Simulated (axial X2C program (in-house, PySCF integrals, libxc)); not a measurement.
# Relativistic diatomic calculation, with input and output: AcSi

AcSi. The reference is closed-shell AcSi⁻; the roots are the vertical energies to take an electron from it, which leaves states of AcSi. The distance is the PBE0 minimum at charge −1. Computed at this level: EOM-IP-CCSD, two-component X2C with atomic mean-field Coulomb and Gaunt terms, Ac dyall-cv3z, Si dyall-av3z (cores contracted) (axial X2C program (in-house, PySCF integrals, libxc)).

Log:
```
two-component X2C + atomic mean field  HF
basis functions 264  fitting functions 1283  grid points 5082
iter        total energy     max residual
   1     -26009.003206164     1.20e+01
   2     -26014.566884103     4.38e-02
   3     -26014.624988971     3.93e-02
   4     -26014.712890606     4.13e-03
   5     -26014.715547125     3.22e-03
   6     -26014.716642771     2.58e-03
   7     -26014.717376746     1.90e-03
   8     -26014.718037016     9.58e-04
   9     -26014.718250802     6.51e-04
  10     -26014.718436232     4.17e-04
  11     -26014.718525035     2.97e-04
  12     -26014.718595414     1.57e-04
  13     -26014.718625225     7.08e-05
  14     -26014.718630252     3.80e-05
  15     -26014.718631071     1.57e-05
  16     -26014.718631224     6.13e-06
  17     -26014.718631246     3.63e-06
  18     -26014.718631251     1.64e-06
  19     -26014.718631253     6.93e-07
converged
one-electron -35804.60892756  Coulomb 10062.56067451  exact exchange -470.49160165  xc functional 0.00000000  nuclear repulsion 224.95899175  atomic mean-field constant -27.13776831
correlated 16  virtual 338  natural virtual 88  E(MP2) -0.343331265  MP2 remainder -0.038701701
iter   CCSD correlation   residual
   1     -0.316803041   2.20e-01
   2     -0.328954130   1.12e-01
   3     -0.334112800   6.62e-02
   4     -0.334491845   3.46e-02
   5     -0.335014896   2.13e-02
   6     -0.335288092   1.25e-02
   7     -0.335318204   8.48e-03
   8     -0.335409573   7.19e-03
   9     -0.335392164   6.27e-03
  10     -0.335474617   4.94e-03
  11     -0.335445264   3.64e-03
  12     -0.335472634   2.62e-03
  13     -0.335482612   1.74e-03
  14     -0.335475682   1.10e-03
  15     -0.335478341   6.29e-04
  16     -0.335478101   3.30e-04
  17     -0.335477448   1.90e-04
  18     -0.335477810   1.26e-04
  19     -0.335475937   9.02e-05
  20     -0.335475742   6.94e-05
  21     -0.335474906   5.70e-05
  22     -0.335474497   4.65e-05
  23     -0.335474502   3.89e-05
  24     -0.335474405   3.22e-05
  25     -0.335474443   2.69e-05
  26     -0.335474460   2.06e-05
  27     -0.335474215   1.40e-05
  28     -0.335474270   8.86e-06
  29     -0.335474214   5.89e-06
  30     -0.335474208   3.73e-06
(T) -0.022163451737296353  T1 0.0847  D1 0.2185  max T2 0.117
EOM-IP-CCSD roots
2*Omega      energy/Eh   energy/eV  one-particle weight
    1       0.06003068      1.6335      0.911
    1       0.08396262      2.2847      0.892
    1       0.13113925      3.5685      0.005
    1       0.14027290      3.8170      0.001
    3       0.05894284      1.6039      0.864
    3       0.13650023      3.7144      0.010
    3       0.14355023      3.9062      0.005
    5       0.14191112      3.8616      0.000
```

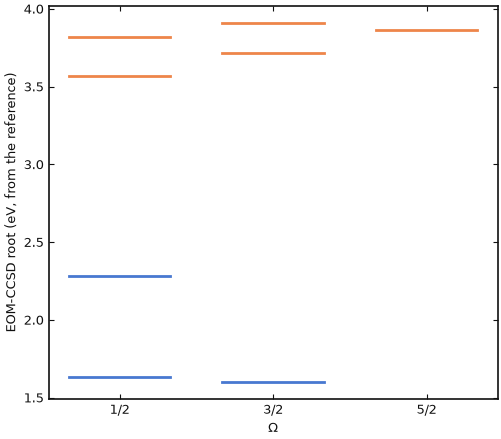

*EOM-CCSD roots by Ω at 2.93 Å; roots whose one-particle weight is under 0.8 have the second colour.*

The lowest has Ω = 3/2 and lies at 1.604 eV, with one-particle weight 0.86. 5 of the 8 roots are less well described at this level.

Input:
```
{"zs": [89, 14], "q": 0, "bas": ["dyall-cv3z", "dyall-av3z"], "r0": 3.02, "eom": "ip", "rq": -1, "thr": -2.0, "nmax": 95, "grid": [1, 0.96, 1.045, 0.92, 1.09, 1.15]}
```

The line is the task of a batch: nuclear charges, charge, bases, a first guess of the distance and further settings. This report covers the levels named above. The log is that of the reference distance 2.931 Å.

The run was one of a batch that the task file lists, launched with:
```bash
python <driver script> task.json out
```

Summary:

- outcome: converged
- HF energy of the reference AcSi⁻: −26014.71863 hartree
- MP2 energy of the reference AcSi⁻: −26015.06196 hartree
- CCSD energy of the reference AcSi⁻ (with the MP2 share of the virtual spinors left out of the coupled-cluster step): −26015.09281 hartree
- CCSD(T) energy of the reference AcSi⁻: −26015.11497 hartree
- T1 diagnostic (spinor form; for a closed shell √2 times the usual value): 0.085
- hardware: 1 thread of Arm Neoverse V1, 24 GiB of memory available, shared host
- wall time: 21 s
- peak memory: 1 GiB
